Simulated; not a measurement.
# CH$_{4}$BrClMg: what the fields show

```xyz
8

Mg   -0.8841   -0.3616   -1.1632
C     0.6310    0.2320    0.8190
Cl   -0.2771   -2.4360   -1.4895
H    -0.0550    1.0570    0.5979
Br   -2.0770    1.6165   -1.5317
H     1.2457    0.5502    1.6595
H     0.1082   -0.6797    1.1229
H     1.3083    0.0216   -0.0148
```

The product side of a reaction path; geometry: PBE0-D4/def2-TZVP.

The calculation used an electronic-structure code, RKS PBE0-D4/def2-TZVPP.

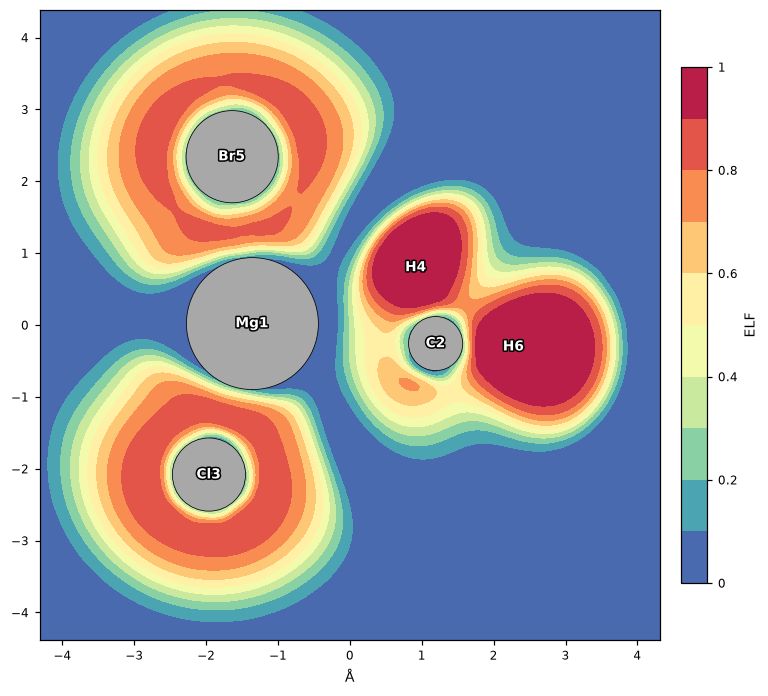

Figure 1. Electron localisation function on the plane of atoms C2, Mg1 and Br5. Grey discs cover the atomic cores.

**Read the bonding off the picture.**

- The plane passes through Mg, C, Cl, H and Br nuclei.
- Mg–Cl (2.19 Å): the ELF peaks at about 0.85 in the valence shell of Cl, 0.9 Å from its nucleus, and falls to about 0.10 next to Mg (an ionic contact with no shared pair).
- Mg–Br (2.34 Å): the ELF peaks at about 0.80 in the valence shell of Br, 1.1 Å from its nucleus, and falls to about 0.05 next to Mg (a closed-shell, largely ionic contact).
- C–Mg (2.56 Å): the ELF peaks at about 0.60 in the valence shell of C, 0.7 Å from its nucleus, and is about 0.20 at the midpoint.
- C–H (1.09 Å): the ELF climbs to about 1 towards the hydrogen, as it does in any bond to H; a covalent bond by its length.

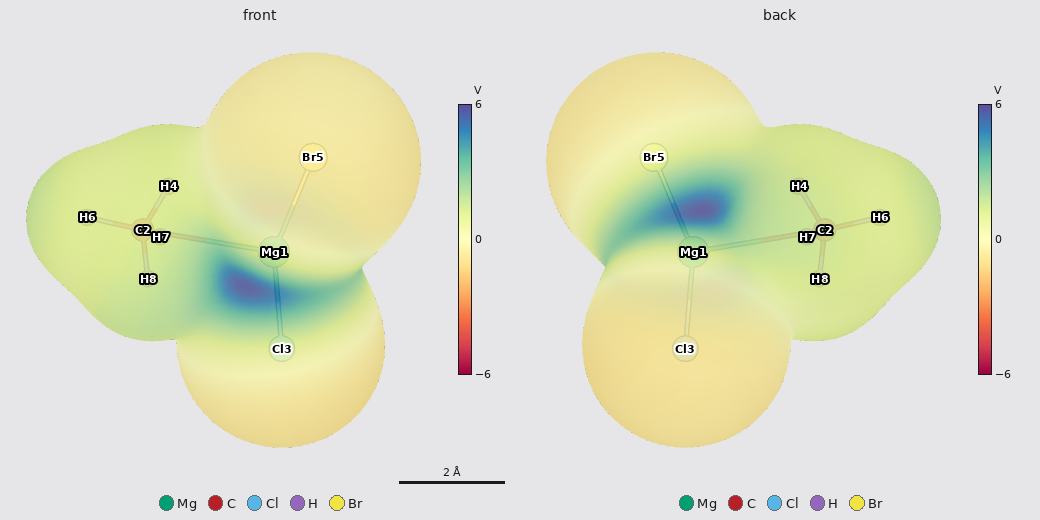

Figure 2. The electrostatic potential painted on the density surface at 0.002 e/bohr³, seen from the front and from behind; red is negative and blue positive.

**Where is the surface potential most negative and most positive?**

The most negative region (about −0.9 V) lies over Cl3, the most positive (about +5.4 V) over Mg1.

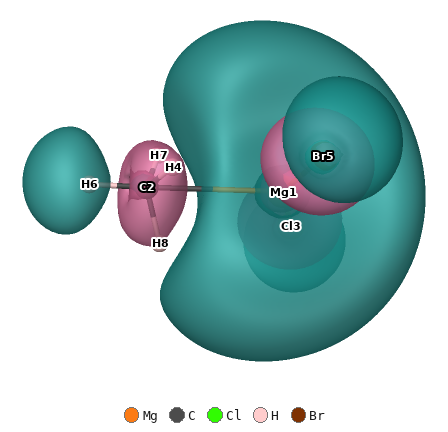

Figure 3. One frontier orbital at ±0.05 Å⁻³ᐟ² (teal and pink are the two phases), seen from one side.

**Which orbital is it: HOMO or LUMO?**

The LUMO, at −1.21 eV. Its weight (Hirshfeld) is mainly on Mg1 (about 55 %), Br5 (about 15 %), Cl3 (about 10 %) and C2 (about 5 %).

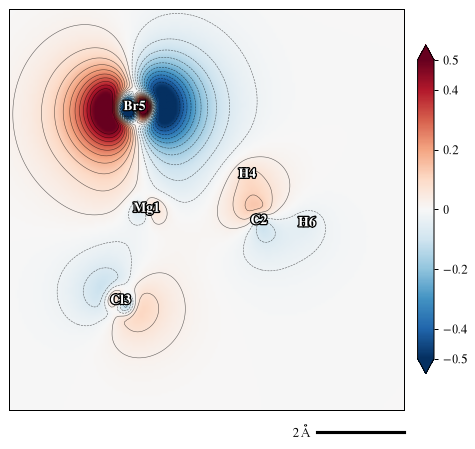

Figure 4. One frontier orbital on the plane of atoms C2, Mg1 and Br5 (values in Å⁻³ᐟ²; the overall sign is arbitrary).

**Which orbital is it: HOMO or LUMO?**

The HOMO, at −8.19 eV. Its weight (Hirshfeld) is mainly on Br5 (about 90 %); largely a lone pair of Br5.

Run time: the PBE0-D4/def2-TZVPP run behind this (8 atoms in its input) took 2.4 s (wall time) on 4 threads of Arm Neoverse V2. The command was `dft run in.yaml --threads 4 --pin off --events-out ev --progress --plain --max-ram 9574MiB`. The host was shared with other jobs. The program was a development build.
